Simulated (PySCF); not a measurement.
# Ag₁₄Cl₁₄: excited-state calculation

System: Ag₁₄Cl₁₄ (2x2x7 AgCl rock-salt block).
Method: TDA PBE0/def2-SVP, vertical, gas phase, core orbitals frozen in the response, virtual orbitals cut by energy (PySCF 2.14.0).

The geometry comes from this level: GFN2-xTB.

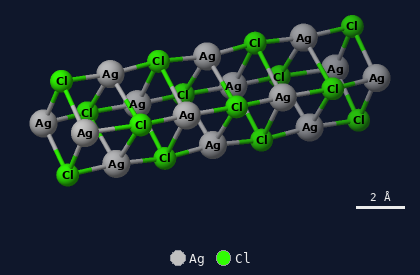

Fig. 1: The structure (ball-and-stick view, seen at a tilt). Sticks mark near contacts.

### Input file
```
{"job": {"kind": "uv", "basis": "def2-SVP", "grid": 1, "kgrid": 0, "vcut": 1.5, "nstates": 6, "ntriplets": 2, "tda": true, "delta": [], "pop": true, "xc": "PBE0"}, "charge": 0, "multiplicity": 1}
Ag    -1.137067    -1.138084    -7.394154
Cl    -1.465865    -1.466919    -4.870024
Ag    -1.356951    -1.356422    -2.434883
Cl    -1.466591    -1.467165    -0.001086
Ag    -1.356680    -1.357019     2.436019
Cl    -1.466581    -1.466233     4.868966
Ag    -1.140068    -1.139420     7.393542
Cl    -1.434557     1.435205    -7.376225
Ag    -1.373652     1.373893    -4.902051
Cl    -1.484298     1.483496    -2.452093
Ag    -1.356930     1.354328     0.001064
Cl    -1.485531     1.483942     2.451553
Ag    -1.374765     1.373411     4.902253
Cl    -1.435673     1.434592     7.375478
Cl     1.435867    -1.430826    -7.375758
Ag     1.374707    -1.372028    -4.901111
Cl     1.482958    -1.482472    -2.452187
Ag     1.354350    -1.354544     0.001322
Cl     1.483098    -1.483017     2.452138
Ag     1.372473    -1.372441     4.903006
Cl     1.433520    -1.432548     7.376087
Ag     1.141385     1.139887    -7.391931
Cl     1.466459     1.467386    -4.867803
Ag     1.355660     1.357462    -2.434712
Cl     1.463866     1.466142     0.000893
Ag     1.355251     1.357209     2.435813
Cl     1.465164     1.467997     4.870385
Ag     1.137912     1.140601     7.394028
```

The first line tells a small driver script what to run in PySCF; the rest is the geometry in Å.

Run on 8 CPU threads, shared host.

Launched with:
```bash
OMP_NUM_THREADS=8 python <driver script> task.json out
```

### Log
```
start: PBE on a coarse grid of 187589 points
cycle   1  E = -8423.1355071177  dE = -1.147e+02  |g| = 1.329e+01  |ddm| = 4.520e+01
cycle   2  E = -6027.9845106499  dE =  2.395e+03  |g| = 4.103e+01  |ddm| = 9.487e+02
cycle   3  E = -8313.2512213830  dE = -2.285e+03  |g| = 1.601e+01  |ddm| = 9.482e+02
cycle   4  E = -7556.4486579805  dE =  7.568e+02  |g| = 3.110e+01  |ddm| = 1.980e+02
cycle   5  E = -8417.4177753480  dE = -8.610e+02  |g| = 1.433e+01  |ddm| = 1.797e+02
cycle   6  E = -8404.3945390592  dE =  1.302e+01  |g| = 1.403e+01  |ddm| = 2.472e+01
cycle   7  E = -8465.0223170509  dE = -6.063e+01  |g| = 8.367e+00  |ddm| = 2.872e+01
cycle   8  E = -8218.0135300713  dE =  2.470e+02  |g| = 1.992e+01  |ddm| = 4.225e+01
cycle   9  E = -8471.6797249943  dE = -2.537e+02  |g| = 7.111e+00  |ddm| = 4.230e+01
cycle  10  E = -8268.8153163801  dE =  2.029e+02  |g| = 1.851e+01  |ddm| = 4.062e+01
cycle  11  E = -8483.9099230607  dE = -2.151e+02  |g| = 5.503e+00  |ddm| = 3.422e+01
cycle  12  E = -8322.9631391590  dE =  1.609e+02  |g| = 1.408e+01  |ddm| = 2.982e+01
cycle  13  E = -8451.5032951299  dE = -1.285e+02  |g| = 1.045e+01  |ddm| = 3.052e+01
cycle  14  E = -8476.6505620149  dE = -2.515e+01  |g| = 7.639e+00  |ddm| = 1.201e+01
cycle  15  E = -8494.3770144442  dE = -1.773e+01  |g| = 2.446e+00  |ddm| = 8.666e+00
cycle  16  E = -8492.6869062456  dE =  1.690e+00  |g| = 3.358e+00  |ddm| = 9.965e+00
cycle  17  E = -8496.5929723026  dE = -3.906e+00  |g| = 9.414e-01  |ddm| = 8.757e+00
cycle  18  E = -8496.7279659706  dE = -1.350e-01  |g| = 6.265e-01  |ddm| = 2.417e+00
cycle  19  E = -8496.8328449200  dE = -1.049e-01  |g| = 2.020e-01  |ddm| = 1.208e+00
cycle  20  E = -8496.8414552670  dE = -8.610e-03  |g| = 1.005e-01  |ddm| = 4.564e-01
cycle  21  E = -8496.8440541684  dE = -2.599e-03  |g| = 2.957e-02  |ddm| = 1.937e-01
cycle  22  E = -8496.8442343368  dE = -1.802e-04  |g| = 1.593e-02  |ddm| = 6.999e-02
cycle  23  E = -8496.8443036239  dE = -6.929e-05  |g| = 4.203e-03  |ddm| = 3.187e-02
final grid: 187589 points
cycle  24  E = -8497.1991697906  dE = -3.357e-02  |g| = 1.896e-01  |ddm| = 9.931e-01
cycle  25  E = -8497.1965209822  dE =  2.649e-03  |g| = 2.173e-01  |ddm| = 5.592e-01
cycle  26  E = -8497.2063504867  dE = -9.830e-03  |g| = 2.545e-02  |ddm| = 2.743e-01
cycle  27  E = -8497.2064882246  dE = -1.377e-04  |g| = 4.432e-03  |ddm| = 3.591e-02
cycle  28  E = -8497.2064984419  dE = -1.022e-05  |g| = 1.454e-03  |ddm| = 8.515e-03
cycle  29  E = -8497.2064978068  dE =  6.351e-07  |g| = 1.530e-04  |ddm| = 2.961e-03
cycle  30  E = -8497.2065019751  dE = -4.168e-06  |g| = 6.377e-05  |ddm| = 2.851e-04
converged SCF energy = -8497.2065019751

Static polarisability (au): isotropic 463.232, principal 358.037 359.031 672.628

Singlet excitations
state   eV       nm        f      main configurations
  1   3.6842    336.5   0.00440   H->L 0.81, H-4->L+1 0.15
  2   3.7339    332.1   0.00000   H-1->L 0.84, H-5->L+1 0.08
  3   3.7782    328.2   0.00000   H->L+1 0.49, H-4->L 0.46
  4   3.8159    324.9   0.00000   H-2->L 0.79, H-6->L+1 0.14
  5   3.8674    320.6   0.00150   H-1->L+1 0.54, H-5->L 0.35
  6   3.8739    320.1   0.00419   H-3->L 0.51, H-2->L+1 0.26, H-6->L 0.16

Triplet excitations (Tamm-Dancoff, eV): 3.5296 3.5869
```

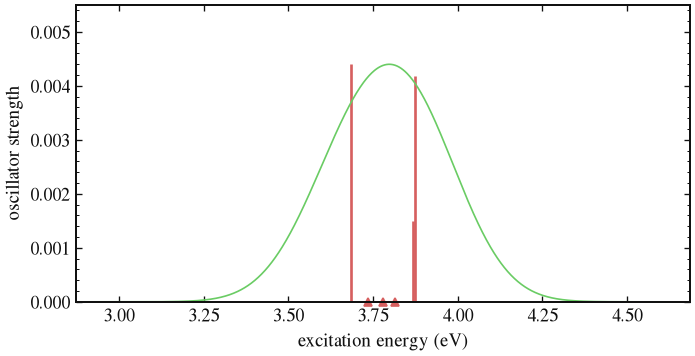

Fig. 2: Computed excitations as sticks (degenerate states added up, dark ones marked on the axis), with a Gaussian envelope of 0.35 eV full width at half maximum, scaled to the tallest. Of the 6 states the lowest lies at 3.68 eV (f = 0.004); the strongest line is at 3.68 eV, or 337 nm (f = 0.004).

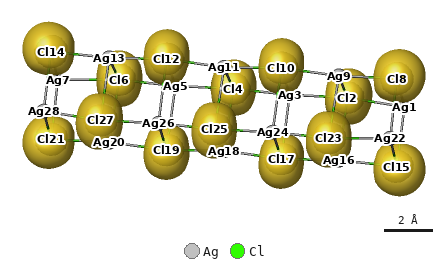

Fig. 3: Isosurface of the ELF at 0.75 (yellow), seen at a tilt. Core shells and regions of very low density are left out. Profiles from the grid: Ag–Cl (2.44 Å): the ELF peaks at about 0.85 in the valence shell of Cl, 0.8 Å from its nucleus, and is about 0.20 at the midpoint.

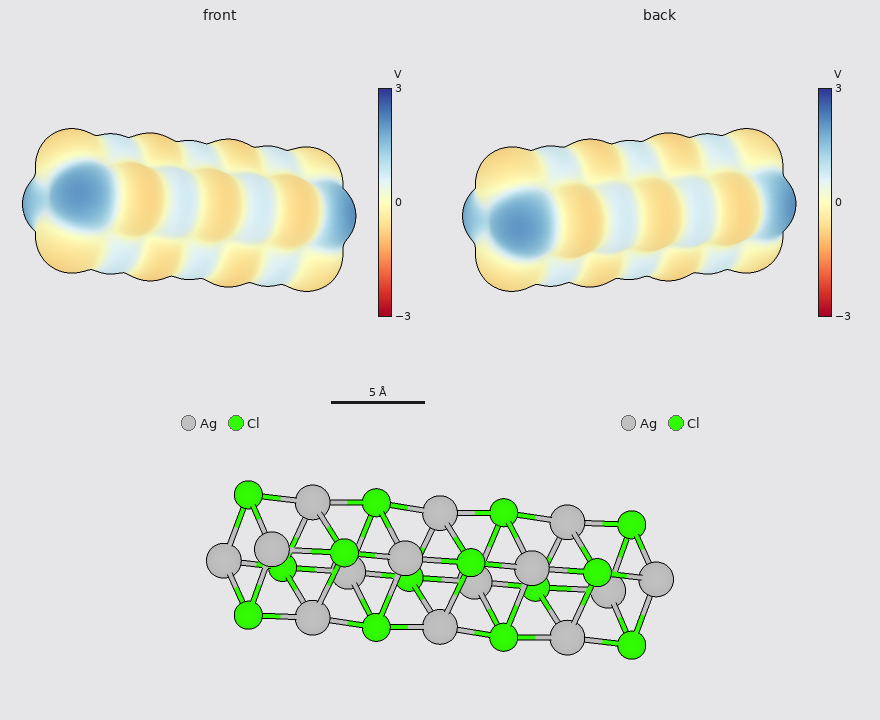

Fig. 4: The molecular electrostatic potential painted on the density surface at 0.002 e/bohr³, seen at a tilt and from behind; the colour scale runs from red (negative) to blue (positive). The bare structure is drawn below in the same view. Its dipole moment is 0.04 D.

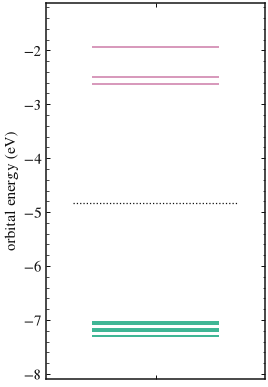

Fig. 5: Orbital energies near the frontier; the dotted line parts filled from empty levels, and levels within 0.02 eV of each other stand side by side. Highest filled −7.04 eV, lowest empty −2.63 eV, 4.41 eV apart.

### Results in brief

```json
{"quantity": "outcome", "value": "converged"}
{"quantity": "total energy", "value": "−8497.206502 hartree"}
{"quantity": "HOMO", "value": "−7.04 eV"}
{"quantity": "LUMO", "value": "−2.63 eV"}
{"quantity": "dipole moment", "value": "0.04 D"}
{"quantity": "mean polarisability", "value": "463.23 a.u."}
{"quantity": "lowest singlet excitation", "value": "3.68 eV"}
{"quantity": "wall time", "value": "9 min (CPU time 67 min)"}
{"quantity": "peak memory", "value": "6.9 GiB"}
```

### Remarks

Spin–orbit coupling is left out, which matters for the heavy atoms.

Hardware used: 8 threads of Arm Neoverse V1. The machine was shared with other jobs.
